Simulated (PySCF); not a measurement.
```xyz
20
charge 2, multiplicity 1
C     2.0389    0.1168    0.3769
C     1.7484   -1.1557    0.9417
C     0.9401   -1.7925   -0.0356
C     0.8201   -0.9750   -1.2064
C     1.4713    0.2686   -0.9054
C     0.4899    1.3468   -0.8963
C     0.4946    1.8337    0.4727
C     1.5052    1.1742    1.2574
C     0.7797    0.5463    2.3323
C     0.9771   -0.9002    2.1464
C    -0.3390   -1.5221    1.9286
C    -0.3857   -2.0521    0.5735
C    -1.3487   -1.3161   -0.2148
C    -0.6019   -0.7177   -1.2998
C    -0.8065    0.7185   -1.1490
C    -0.8269    1.6234    0.9710
C    -0.6561    0.8381    2.1798
C    -1.2907   -0.4588    1.9442
C    -1.9284   -0.3290    0.6466
C    -1.6510    0.9468    0.0298
```

Geometry: a frame of a GFN2-xTB molecular-dynamics simulation, not a minimum.

Work out the structure from the coordinates.

It has 20 atoms: 20 carbon (C₂₀²⁺). Coordination: 20 C trigonal pyramidal.

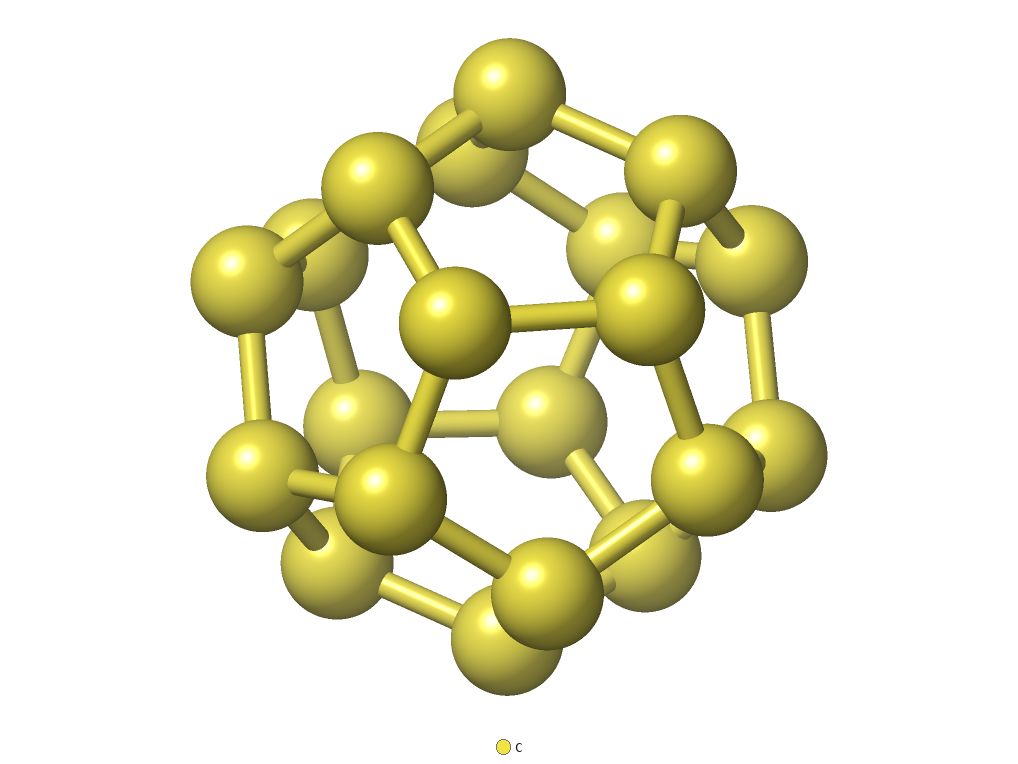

Cost: the calculation behind this (20 atoms in its input) took 38 s of wall time on one thread of Arm Neoverse V2, with a peak memory of 0.65 GiB. The host was shared with other jobs, which can slow a run.
